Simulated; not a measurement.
The calculation's input:

```
crystal:
  periodic: [false, false, false]
  atoms:
    - { symbol: "N", position_ang: [-0.76122, -0.88886, -0.71053] }
    - { symbol: C, position_ang: [-0.1592, 0.20851, -0.82851] }
    - { symbol: Zn, position_ang: [0.79644, 0.88327, 0.83937] }
    - { symbol: H, position_ang: [-0.72572, -1.34494, 0.20739] }
    - { symbol: H, position_ang: [-0.24716, 0.6244, -1.83051] }
    - { symbol: H, position_ang: [0.43381, 1.00855, -0.38537] }
magnetization:
  spin_polarized: true
basis:
  gaussian: { orbitals: def2-SVP }
hamiltonian:
  xc: hf
relax:
  f_tol: 0.02
  max_steps: 50
output:
  orbitals: {}
```

Launched as:

```sh
dft run input.yaml --threads 1 --pin off --max-ram 2048MiB --backend cpu --events-out ev --progress --plain --runs-dir out
```

The fields are those of the relaxed geometry.

At this geometry the atoms fall into two loosely joined parts.

All numbers below come from an electronic-structure code, UHF/def2-SVP.

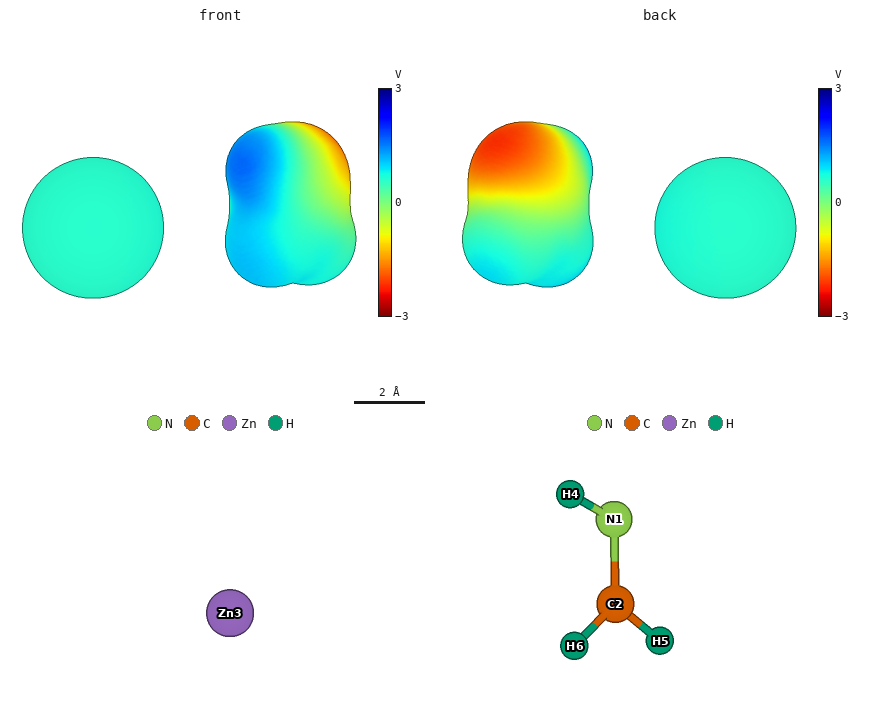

CH$_{3}$NZn. The electrostatic potential painted on the density surface at 0.002 e/bohr³, seen from the front and from behind; red is negative and blue positive. The bare structure is drawn below in the same view.

Describe the electrostatic potential map.

Answer. The most negative region (about −2.1 V) lies over N1, the most positive (about +1.6 V) over H4. N1 is a likely acceptor of a hydrogen bond.

The run behind this (6 atoms in its input) needed 25 s on one thread of AMD EPYC 9R45 (Zen 5), with a peak memory of 0.19 GiB. The host was shared, and the program was a development build.
